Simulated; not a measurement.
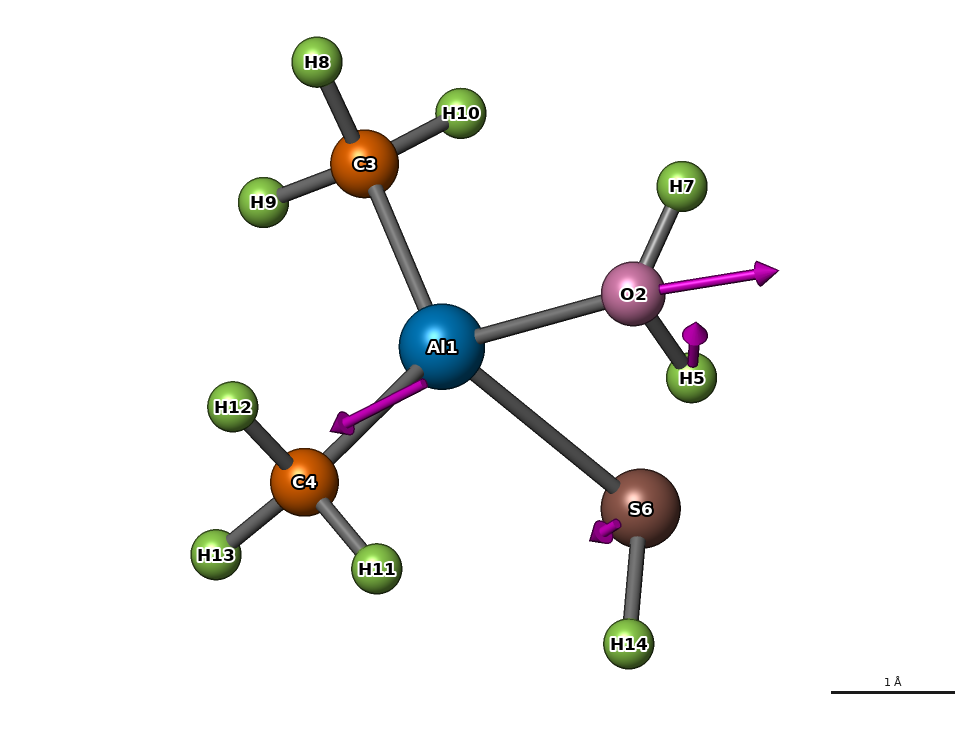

Arrows show the forces on the atoms, 0.8 Å of arrow for 1 eV/Å; forces under a tenth of the largest aren't drawn. Level of theory: PBE0-D4/def2-SVP.

Q: Along which bond is the force strongest?

A: Al1–O2, now 1.825 Å: the forces push its atoms apart, so a first step downhill lengthens it.

List the force components in the frame of the picture (x right, y up, z towards the viewer), in eV/Å.

```json
{"atom": "Al1", "Fx": "−0.97", "Fy": "−0.50", "Fz": "−0.73"}
{"atom": "O2", "Fx": "1.22", "Fy": "0.20", "Fz": "0.44"}
{"atom": "C3", "Fx": "0.01", "Fy": "0.01", "Fz": "0.00"}
{"atom": "C4", "Fx": "−0.01", "Fy": "0.00", "Fz": "0.01"}
{"atom": "H5", "Fx": "0.03", "Fy": "0.43", "Fz": "0.55"}
{"atom": "S6", "Fx": "−0.29", "Fy": "−0.18", "Fz": "−0.29"}
{"atom": "H7", "Fx": "0.01", "Fy": "0.02", "Fz": "0.01"}
{"atom": "H8", "Fx": "0.00", "Fy": "0.00", "Fz": "0.00"}
{"atom": "H9", "Fx": "0.00", "Fy": "−0.01", "Fz": "0.01"}
{"atom": "H10", "Fx": "0.00", "Fy": "0.01", "Fz": "0.00"}
{"atom": "H11", "Fx": "0.00", "Fy": "0.00", "Fz": "0.00"}
{"atom": "H12", "Fx": "−0.01", "Fy": "0.00", "Fz": "0.00"}
{"atom": "H13", "Fx": "0.00", "Fy": "0.01", "Fz": "0.00"}
{"atom": "H14", "Fx": "−0.01", "Fy": "0.02", "Fz": "0.01"}
```

The PBE0-D4/def2-SVP run behind this (14 atoms in its input) took 61 s of wall time on 8 threads of Intel Xeon at 2.6 GHz. Launch command: `dft run in.yaml --threads 8 --pin off --events-out ev --progress --plain --max-ram 19148MiB`. The host was shared, so the time is rough. The program was a development build.
